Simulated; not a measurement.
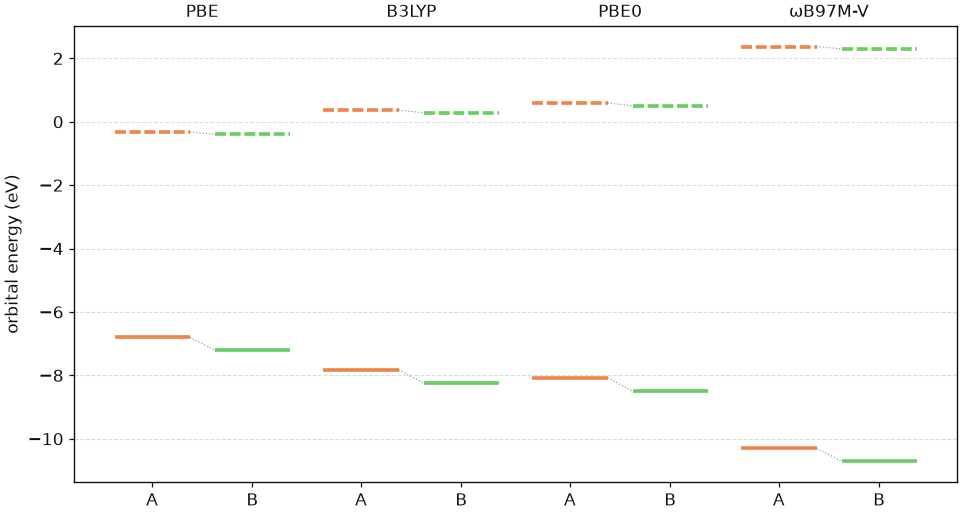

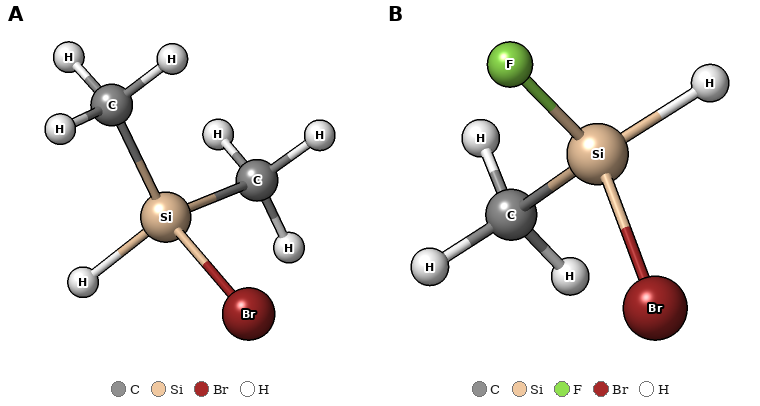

One change: A, C₂H₇BrSi (SMILES C[SiH](C)Br), becomes B, CH₄BrFSi (SMILES C[Si@@H](F)Br). CH₃ on Si is replaced by F. HOMO (solid) and LUMO (dashed) computed in def2-TZVPP at PBE0-D4/def2-TZVP geometries, both minima by their frequencies, gas phase. Empty levels above zero depend strongly on the basis.

What does the change do to HOMO and LUMO?

PBE: the HOMO falls by 0.39 eV, the LUMO falls by 0.07 eV, and the separation goes from 6.48 to 6.80 eV. B3LYP: the HOMO falls by 0.41 eV, the LUMO falls by 0.09 eV, and the separation goes from 8.20 to 8.52 eV. PBE0: the HOMO falls by 0.42 eV, the LUMO falls by 0.09 eV, and the separation goes from 8.67 to 9.00 eV. ωB97M-V: the HOMO falls by 0.41 eV, the LUMO falls by 0.07 eV, and the separation goes from 12.67 to 13.01 eV.

Do the functionals agree on the effect?

They agree on the direction for both levels; the HOMO shift lies between −0.42 and −0.39 eV and the LUMO shift between −0.09 and −0.07 eV, while the separations themselves differ by up to 6.2 eV between functionals.
